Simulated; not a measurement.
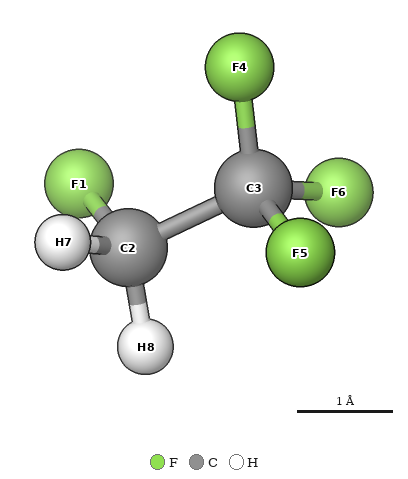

The structure (ball-and-stick view, seen at a tilt; atoms are numbered from 1 in the order of the input). Bond lengths as drawn: C–C 1.51 Å, C–F 1.33 to 1.36 Å and C–H 1.09 Å.

Single-point calculation, with input and output: C2H2F4 (charge +1)

The run: single-point calculation of C2H2F4, charge +1, multiplicity 2. Method and program: RPA (PBE0)/cc-pVDZ, UKS.

The geometry is that of the parent species in another charge or spin state. The geometry comes from this level: PBE0-D4/def2-TZVP.

**Input**
```yaml
basis:
  gaussian: {orbitals: cc-pVDZ}
crystal:
  periodic: [false, false, false]
  atoms:
    - {symbol: F, position_ang: [-0.224600, -1.506500, 0.915200]}
    - {symbol: C, position_ang: [-0.211200, -0.737800, -0.211700]}
    - {symbol: C, position_ang: [0.211200, 0.674300, 0.135500]}
    - {symbol: F, position_ang: [1.434400, 0.711300, 0.662400]}
    - {symbol: F, position_ang: [0.217100, 1.411800, -0.982100]}
    - {symbol: F, position_ang: [-0.624600, 1.243600, 1.002900]}
    - {symbol: H, position_ang: [0.502000, -1.148600, -0.930100]}
    - {symbol: H, position_ang: [-1.212300, -0.705100, -0.647900]}
accuracy: high
hamiltonian: {xc: pbe0}
correlation: {method: rpa, frozen_orbitals: {C: 1, F: 1, H: 0}}
magnetization: {spin_polarized: true, initial_magnetization: 1}
total_charge: 1
```

Run on 1 thread of Arm Neoverse V1, 24 GiB of memory available, shared host.

Command:
```bash
dft run in.yaml --threads 1 --pin off --max-ram 3480MiB --events-out events.jsonl --progress --plain --runs-dir runs
```

**Log**
```
Functional definition: PBE0
  name "PBE0"
  parameter a = 0.25
  parameter kappa = 0.804
  parameter beta = 0.06672455060314922
  exchange = (1 - a)*pbe_x(kappa = kappa, mu = beta*pi^2/3) + a*exact_x
  correlation = pbe_c(beta = beta)
2143 factors; integrals over basis functions are off by at most 2.6e-9 eV
mean field evaluation 1: about -12943.5499 eV, gradient 4.0e1 eV
mean field evaluation 2: about -12943.7926 eV, gradient 4.0e1 eV
mean field evaluation 4: about -12946.8821 eV, gradient 2.1e1 eV
mean field evaluation 8: about -12948.6301 eV, gradient 1.2e0 eV
mean field evaluation 16: about -12948.6525 eV, gradient 9.3e-2 eV
mean field evaluation 32: about -12949.1983 eV, gradient 1.1e-6 eV
mean field evaluation 64: about -12948.6382 eV, gradient 6.5e-1 eV
mean field -12949.19832866 eV, -475.8742612964 hartree, gradient 3.0e-8 eV, S^2 0.753385; 6 other end points of the search recorded, 0 dependent functions left out
6 core orbitals not correlated: weight in the atoms' cores, before any rotation towards them, 1.000 or more for the frozen orbitals, at most 0.000 for the correlated occupied ones
reference -12901.97826250 eV, -474.1389558720 hartree; 19, 18 occupied and 69, 70 virtual orbitals, 2143 factors
Total energy: -12940.23189261 eV, -475.5447508494 hartree
```

**Key numbers**

```tsv
quantity	value
outcome	converged
total energy	−475.544751 hartree
SCF energy	−475.874261 hartree
correlation energy	−1.405795 hartree
basis functions	94
⟨S²⟩	0.753
SCF solution under orbital rotations	stable
wall time	53 s
peak memory	0.63 GiB
```
